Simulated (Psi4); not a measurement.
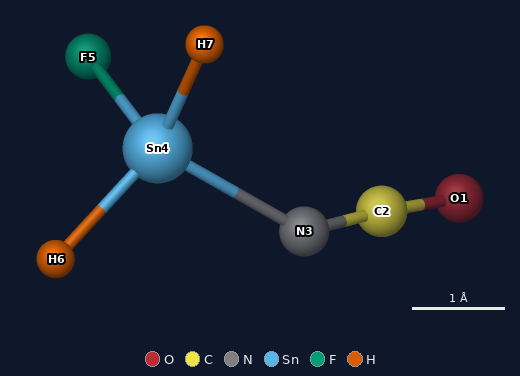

The structure as given in the input (ball-and-stick view, seen at a tilt; atoms are numbered from 1 in the order of the input). Sticks mark near contacts. Bond lengths as drawn: C–N 1.20 Å, C–O 1.16 Å, F–Sn 1.91 Å, H–Sn 1.69 Å and N–Sn 2.00 Å.

## CH2FNOSn: excited-state calculation

System: CH2FNOSn, SMILES O=C=[N][SnH2][F].
Method: TDHF/def2-TZVP, RHF, core potentials def2 (Psi4 1.11).

The geometry comes from this level: PBE0-D4/def2-TZVP.

Input (job.py):
```python
import psi4

psi4.set_memory('1600 MB')
psi4.set_num_threads(1)
psi4.core.set_output_file('run.log', False)

mol = psi4.geometry("""
O     -0.221700    -2.869300    -0.931600
C     -0.121500    -1.906800    -0.283800
N     -0.020900    -0.958200     0.449400
Sn     0.157400     1.031600     0.318500
F     -0.877100     1.510000    -1.220100
H     -0.618600     1.696100     1.665200
H      1.763800     1.428500    -0.043200
symmetry c1
""")

psi4.set_options(dict(basis='def2-TZVP', reference='rhf', puream=True, scf_type='df', save_jk=True))

from psi4.driver.procrouting.response.scf_response import tdscf_excitations
energy_value, wavefunction = psi4.energy('scf', return_wfn=True)
states = tdscf_excitations(wavefunction, states=3, tda=False)
for k, s in enumerate(states, 1):
    print(f"root {k}: {s['EXCITATION ENERGY'] * 27.211386:.4f} eV  f = {s['OSCILLATOR STRENGTH (LEN)']:.4f}  {s['SYMMETRY']}")
print('E =', round(energy_value, 9))
```

Launch command:
```bash
python job.py
```

Log:
```
=> Loading Basis Set <=

    Name: DEF2-TZVP
    Role: ORBITAL
    Keyword: BASIS

    !!!  WARNING: ECP capability is in beta. Please check occupations closely.  !!!

         ---------------------------------------------------------
                                   SCF
                              RHF Reference
                        1 Threads,   1525 MiB Core
         ---------------------------------------------------------

  ==> Geometry <==

    Molecular point group: c1
    Full point group: C1

    Geometry (in Angstrom), charge = 0, multiplicity = 1:

       Center              X                  Y                   Z               Mass
    ------------   -----------------  -----------------  -----------------  -----------------
         O           -0.211129645108    -3.270221189341    -0.956913013533    15.994914619570
         C           -0.110929645108    -2.307721189341    -0.309113013533    12.000000000000
         N           -0.010329645108    -1.359121189341     0.424086986467    14.003074004430
         SN           0.167970354892     0.630678810659     0.293186986467   119.902201630000
         F           -0.866529645108     1.109078810659    -1.245413013533    18.998403162730
         H           -0.608029645108     1.295178810659     1.639886986467     1.007825032230
         H            1.774370354892     1.027578810659    -0.068513013533     1.007825032230

  Running in c1 symmetry.

  Rotational constants: A =      0.22829  B =      0.04821  C =      0.04097 [cm^-1]
  Rotational constants: A =   6843.91153  B =   1445.40056  C =   1228.10265 [MHz]
  Nuclear repulsion =  244.264027025863868

  Charge       = 0
  Multiplicity = 1
  Electrons    = 54
  Nalpha       = 27
  Nbeta        = 27

  ==> Algorithm <==

  SCF Algorithm Type is DF.
  DIIS enabled.
  MOM disabled.
  Fractional occupation disabled.
  Guess Type is SAD.
  Energy threshold   = 1.00e-06
  Density threshold  = 1.00e-06
  Integral threshold = 1.00e-12

  ==> Primary Basis <==

  Basis Set: DEF2-TZVP
    Blend: DEF2-TZVP
    Number of shells: 68
    Number of basis functions: 186
    Number of Cartesian functions: 215
    Spherical Harmonics?: true
    Max angular momentum: 3

  Core potential: DEF2-TZVP
    Number of shells: 4
    Number of ECP primitives: 18
    Number of ECP core electrons: 28
    Max angular momentum: 3

   => Loading Basis Set <=

    Name: (DEF2-TZVP AUX)
    Role: JKFIT
    Keyword: DF_BASIS_SCF

  ==> Integral Setup <==

  DFHelper Memory: AOs need 0.144 GiB; user supplied 1.118 GiB.
  SCF_SUBTYPE=INCORE selected. In-core MEM_DF algorithm will be used.
  Using in-core AOs.

  ==> MemDFJK: Density-Fitted J/K Matrices <==

    J tasked:                   Yes
    K tasked:                   Yes
    wK tasked:                   No
    Memory [MiB]:              1144
    Algorithm:                 Core
    Schwarz Cutoff:           1E-12
    Mask sparsity (%):       8.0530
    Fitting Condition:        1E-10

   => Auxiliary Basis Set <=

  Basis Set: (DEF2-TZVP AUX)
    Blend: DEF2-UNIVERSAL-JKFIT
    Number of shells: 158
    Number of basis functions: 560
    Number of Cartesian functions: 717
    Spherical Harmonics?: true
    Max angular momentum: 5

  Minimum eigenvalue in the overlap matrix is 1.8831643458E-04.
  Reciprocal condition number of the overlap matrix is 3.0817907906E-05.
    Using symmetric orthogonalization.

  ==> Pre-Iterations <==

  SCF Guess: Superposition of Atomic Densities via on-the-fly atomic UHF (no occupation information).

 WARNING: Atomic UHF is not converging! Try casting from a smaller basis or call Rob at CCMST.
   -------------------------
    Irrep   Nso     Nmo
   -------------------------
     A        186     186
   -------------------------
    Total     186     186
   -------------------------

  ==> Iterations <==

                           Total Energy        Delta E     RMS |[F,P]|

   @DF-RHF iter SAD:  -478.70494704547224   -4.78705e+02   0.00000e+00
   @DF-RHF iter   1:  -481.12208803770511   -2.41714e+00   3.88126e-03 DIIS/ADIIS
   @DF-RHF iter   2:  -481.22338836402287   -1.01300e-01   2.62940e-03 DIIS/ADIIS
   @DF-RHF iter   3:  -481.30135743908073   -7.79691e-02   2.36693e-04 DIIS/ADIIS
   @DF-RHF iter   4:  -481.30212264140027   -7.65202e-04   9.55300e-05 DIIS
   @DF-RHF iter   5:  -481.30226960736655   -1.46966e-04   3.37752e-05 DIIS
   @DF-RHF iter   6:  -481.30229290159093   -2.32942e-05   1.06444e-05 DIIS
   @DF-RHF iter   7:  -481.30229677495743   -3.87337e-06   2.69510e-06 DIIS
   @DF-RHF iter   8:  -481.30229720024442   -4.25287e-07   1.14967e-06 DIIS
   @DF-RHF iter   9:  -481.30229726752282   -6.72784e-08   5.54072e-07 DIIS
  Energy and wave function converged.

  ==> Post-Iterations <==

    Orbital Energies [Eh]
    ---------------------

    Doubly Occupied:

       1A    -26.250078     2A    -20.604923     3A    -15.580539
       4A    -11.397726     5A     -5.920709     6A     -4.112766
       7A     -4.111693     8A     -4.109445     9A     -1.541345
      10A     -1.462926    11A     -1.389753    12A     -1.379997
      13A     -1.377322    14A     -1.375365    15A     -1.367478
      16A     -1.236254    17A     -0.779210    18A     -0.723828
      19A     -0.649896    20A     -0.647877    21A     -0.644872
      22A     -0.619752    23A     -0.613854    24A     -0.560065
      25A     -0.504337    26A     -0.456104    27A     -0.441296

    Virtual:

      28A      0.063610    29A      0.074034    30A      0.108253
      31A      0.123875    32A      0.159664    33A      0.185005
      34A      0.186086    35A      0.222181    36A      0.228376
      37A      0.246885    38A      0.290995    39A      0.305732
      40A      0.313771    41A      0.329915    42A      0.382616
      43A      0.387945    44A      0.400260    45A      0.445323
      46A      0.457114    47A      0.510194    48A      0.520731
      49A      0.562029    50A      0.587342    51A      0.607124
      52A      0.637973    53A      0.701767    54A      0.720299
      55A      0.742552    56A      0.752719    57A      0.785668
      58A      0.796023    59A      0.820895    60A      0.843606
      61A      0.858786    62A      0.871251    63A      0.881528
      64A      0.938002    65A      0.963990    66A      0.984076
      67A      1.008193    68A      1.018086    69A      1.084015
      70A      1.112781    71A      1.137711    72A      1.183506
      73A      1.216785    74A      1.223911    75A      1.240202
      76A      1.286257    77A      1.311112    78A      1.350044
      79A      1.367105    80A      1.453098    81A      1.470144
      82A      1.552807    83A      1.569206    84A      1.587207
      85A      1.676280    86A      1.692732    87A      1.762446
      88A      1.840199    89A      1.867683    90A      1.870706
      91A      1.936576    92A      1.959955    93A      1.972718
      94A      1.993310    95A      2.035385    96A      2.089350
      97A      2.279434    98A      2.288375    99A      2.294796
     100A      2.309456   101A      2.331409   102A      2.370809
     103A      2.437462   104A      2.450573   105A      2.528731
     106A      2.545770   107A      2.651851   108A      2.664743
     109A      2.665802   110A      2.725340   111A      2.744407
     112A      2.768356   113A      2.786392   114A      2.811201
     115A      2.839427   116A      2.884986   117A      2.887229
     118A      2.986119   119A      3.009185   120A      3.077295
     121A      3.086163   122A      3.173121   123A      3.217929
     124A      3.220163   125A      3.247521   126A      3.250832
     127A      3.309111   128A      3.409316   129A      3.510875
     130A      3.584095   131A      3.674201   132A      3.748796
     133A      3.769247   134A      3.885067   135A      3.927174
     136A      3.989977   137A      4.064402   138A      4.240635
     139A      4.324730   140A      4.334282   141A      4.463958
     142A      4.722419   143A      4.795911   144A      4.839374
     145A      5.073021   146A      5.097538   147A      5.115952
     148A      5.436145   149A      5.506337   150A      5.579722
     151A      5.579754   152A      5.799162   153A      5.917990
     154A      5.955539   155A      6.096546   156A      6.101360
     157A      6.242047   158A      6.815846   159A      6.818195
     160A      7.025956   161A      7.056716   162A      7.353390
     163A      7.357337   164A      7.430691   165A      7.435179
     166A      7.437995   167A      7.438895   168A      7.445692
     169A      7.450756   170A      7.462458   171A      7.624845
     172A      7.776070   173A      8.932860   174A      8.942698
     175A      9.087139   176A      9.096364   177A      9.342865
     178A     24.892593   179A     33.664223   180A     37.151358
     181A     37.513562   182A     37.532754   183A     37.717543
     184A     45.723676   185A     58.696952   186A    114.116509

    Final Occupation by Irrep:
              A
    DOCC [    27 ]
    NA   [    27 ]
    NB   [    27 ]

  @DF-RHF Final Energy:  -481.30229726752282

   => Energetics <=

    Nuclear Repulsion Energy =            244.2640270258638679
    One-Electron Energy =               -1231.4137633305315376
    Two-Electron Energy =                 505.8474390371447953
    Total Energy =                       -481.3022972675228175

Computation Completed

Properties will be evaluated at   0.000000,   0.000000,   0.000000 [a0]

Properties computed using the SCF density matrix

 Multipole Moments:

 ------------------------------------------------------------------------------------
     Multipole            Electronic (a.u.)      Nuclear  (a.u.)        Total (a.u.)
 ------------------------------------------------------------------------------------

 L = 1.  Multiply by 2.5417464519 to convert [e a0] to [Debye]
 Dipole X            :         10.8945760          -10.1364925            0.7580834
 Dipole Y            :         45.1327148          -44.1110157            1.0216992
 Dipole Z            :         19.4705259          -18.3843947            1.0861311
 Magnitude           :                                                    1.6727942

 ------------------------------------------------------------------------------------

	total time  =          4 seconds =       0.07 minutes

******************************************************************************************
**********                               WARNING                                **********
**********       The names of excited state variables changed between 1.5       **********
**********     and 1.6. For a quick solution, remove the symmetry specifier     **********
**********   from the variable name. For full details, see 'Notes on Psivars'   **********
**********                        in the documentation.                         **********
******************************************************************************************

         ---------------------------------------------------------
                         TDSCF excitation energies
         ---------------------------------------------------------

  ==> Options <==

     Residual threshold  : 1.0000e-04
     Initial guess       : denominators
     Reference           : RHF
     Solver type         : RPA (Hamiltonian)

  ==> Requested Excitations <==

      3 singlet states with A symmetry

  ==> Seeking the lowest 3 singlet states with A symmetry

                        Generalized Hamiltonian Solver

  ==> Options <==

    Max number of iterations        = 60
    Eigenvector tolerance           = 1.0000e-04
    Max number of expansion vectors = 600

  => Iterations <=
                              Max[D[value]]     Max[|R|]   # vectors
  HamiltonianSolver iter   1:   3.65302e-01  1.82763e-01     12
  HamiltonianSolver iter   2:   2.65717e-02  1.27403e-01     18
  HamiltonianSolver iter   3:   1.59885e-02  1.27984e-01     24
  HamiltonianSolver iter   4:   1.41665e-02  1.28565e-01     30
  HamiltonianSolver iter   5:   5.62899e-03  9.74022e-02     36
  HamiltonianSolver iter   6:   2.90957e-03  5.77920e-02     42
  HamiltonianSolver iter   7:   7.10687e-04  2.58405e-02     48
  HamiltonianSolver iter   8:   9.26779e-05  7.86123e-03     54
  HamiltonianSolver iter   9:   9.20073e-06  3.15914e-03     60
  HamiltonianSolver iter  10:   1.48420e-06  1.45352e-03     66
  HamiltonianSolver iter  11:   2.91746e-07  5.82376e-04     72
  HamiltonianSolver iter  12:   3.49568e-08  1.90825e-04     78
  HamiltonianSolver iter  13:   3.20617e-09  5.17656e-05     82      Converged

******************************************************************************************
**********                               WARNING                                **********
**********  Length-gauge rotatory strengths are **NOT** gauge-origin invariant  **********
******************************************************************************************

                                    Excitation Energy         Total Energy        Oscillator Strength             Rotatory Strength
     #   Sym: GS->ES (Trans)        au              eV              au          au (length)    au (velocity)    au (length)    au (velocity)
    ---- -------------------- --------------- --------------- --------------- --------------- --------------- --------------- ---------------
     1        A->A (1 A)       0.27902         7.59250        -481.02328       0.0027          0.0024          0.0002         -0.0000
     2        A->A (1 A)       0.29712         8.08506        -481.00518       0.0030          0.0033         -0.0235         -0.0246
     3        A->A (1 A)       0.30707         8.35593        -480.99522       0.0137          0.0138          0.0420          0.0429

Contributing excitations and de-excitations
Only contributions with abs(coeff) > 1.00e-01 will be printed:

Excited State    1 (1 A):   0.27902 au   163.30 nm f = 0.0027
  Sums of squares: Xssq =  1.010447e+00; Yssq =  1.044705e-02; Xssq - Yssq =  1.000000e+00
     25a  ->  33a    -0.171353 ( 2.936%)
     26a  ->  33a    -0.122066 ( 1.490%)
     27a  ->  28a    -0.206467 ( 4.263%)
     27a  ->  29a     0.379231 (14.382%)
     27a  ->  30a     0.308015 ( 9.487%)
     27a  ->  32a    -0.196435 ( 3.859%)
     27a  ->  33a    -0.651311 (42.421%)
     27a  ->  36a     0.254814 ( 6.493%)
     27a  ->  40a    -0.189871 ( 3.605%)

Excited State    2 (1 A):   0.29712 au   153.35 nm f = 0.0030
  Sums of squares: Xssq =  1.007181e+00; Yssq =  7.180989e-03; Xssq - Yssq =  1.000000e+00
     25a  ->  37a     0.109023 ( 1.189%)
     26a  ->  28a     0.113027 ( 1.278%)
     26a  ->  29a    -0.269642 ( 7.271%)
     26a  ->  30a    -0.275031 ( 7.564%)
     26a  ->  32a     0.135832 ( 1.845%)
     26a  ->  33a     0.458517 (21.024%)
     26a  ->  34a     0.161349 ( 2.603%)
     26a  ->  36a    -0.196012 ( 3.842%)
     26a  ->  40a     0.123360 ( 1.522%)
     27a  ->  28a    -0.398446 (15.876%)
     27a  ->  30a    -0.122944 ( 1.512%)
     27a  ->  33a    -0.130962 ( 1.715%)
     27a  ->  34a     0.364310 (13.272%)
     27a  ->  35a    -0.189573 ( 3.594%)
     27a  ->  37a     0.258609 ( 6.688%)

Excited State    3 (1 A):   0.30707 au   148.38 nm f = 0.0137
  Sums of squares: Xssq =  1.005433e+00; Yssq =  5.432688e-03; Xssq - Yssq =  1.000000e+00
     25a  ->  32a     0.130714 ( 1.709%)
     26a  ->  28a    -0.234130 ( 5.482%)
     26a  ->  30a    -0.135216 ( 1.828%)
     26a  ->  34a     0.363424 (13.208%)
     26a  ->  35a    -0.168758 ( 2.848%)
     26a  ->  37a     0.262696 ( 6.901%)
     27a  ->  28a     0.245086 ( 6.007%)
     27a  ->  29a     0.570447 (32.541%)
     27a  ->  30a     0.136039 ( 1.851%)
     27a  ->  32a     0.372785 (13.897%)
     27a  ->  35a     0.133500 ( 1.782%)
     27a  ->  40a     0.118175 ( 1.397%)

******************************************************************************************
**********                               WARNING                                **********
**********       The names of excited state variables changed between 1.5       **********
**********     and 1.6. For a quick solution, remove the symmetry specifier     **********
**********   from the variable name. For full details, see 'Notes on Psivars'   **********
**********                        in the documentation.                         **********
******************************************************************************************
```

Standard output:
```
root 1: 7.5925 eV  f = 0.0027  A
root 2: 8.0851 eV  f = 0.0030  A
root 3: 8.3559 eV  f = 0.0137  A
E = -481.302297268
```

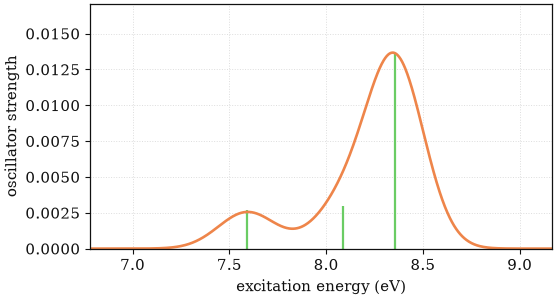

Computed excitations as sticks (degenerate states added up, dark ones marked on the axis), with a Gaussian envelope of 0.35 eV full width at half maximum, scaled to the tallest. Of the 3 states the lowest lies at 7.59 eV (f = 0.003); the strongest line is at 8.36 eV, or 148 nm (f = 0.014).

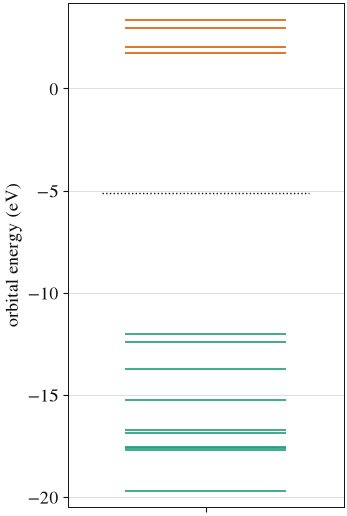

Orbital energies near the frontier; the dotted line parts filled from empty levels, and levels within 0.02 eV of each other stand side by side. Highest filled −12.01 eV, lowest empty 1.73 eV, 13.74 eV apart.

Key numbers:

- outcome: converged
- total energy: −481.302297 hartree
- basis functions: 186
- HOMO: −12.01 eV
- LUMO: 1.73 eV
- dipole moment: 4.25 D
- lowest excitation: 7.59 eV
- hardware: 1 thread of Intel Xeon @ 2.50GHz (Skylake/Cascade Lake), 16 GiB of memory available, shared host
- wall time: 18 s
- peak memory: 0.39 GiB
